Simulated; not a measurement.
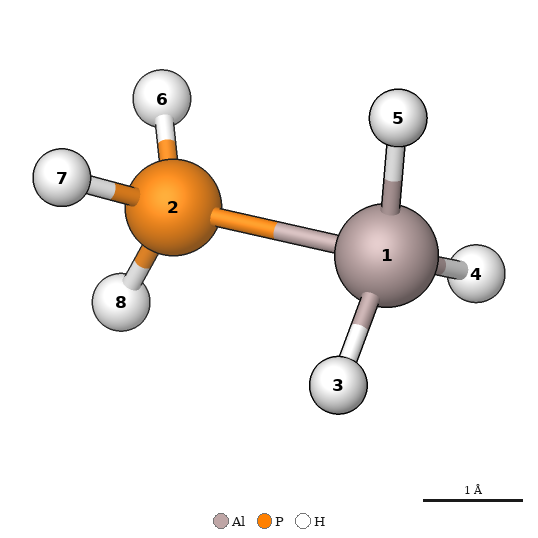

Source: calculation with the program.

Orthographic view with a scale bar. Geometry: atoms displaced at random (about 0.02 Å) from a stationary point of PBE0-D4.

Give an XYZ file in the frame of the picture: x to the right, y up, z towards the viewer, origin at the mean of the atomic positions.

```xyz
8
AlH6P
Al   1.24  -0.29   0.66
P   -0.93   0.20  -0.48
H    0.75  -1.61   1.44
H    2.15  -0.47  -0.64
H    1.36   1.11   1.45
H   -1.04   1.31  -1.35
H   -2.06   0.51   0.28
H   -1.46  -0.76  -1.37
```

Timing: the PBE-D4/def2-TZVPP run behind this (8 atoms in its input) took 1 s on 2 threads (processor not recorded). The program was a development build.
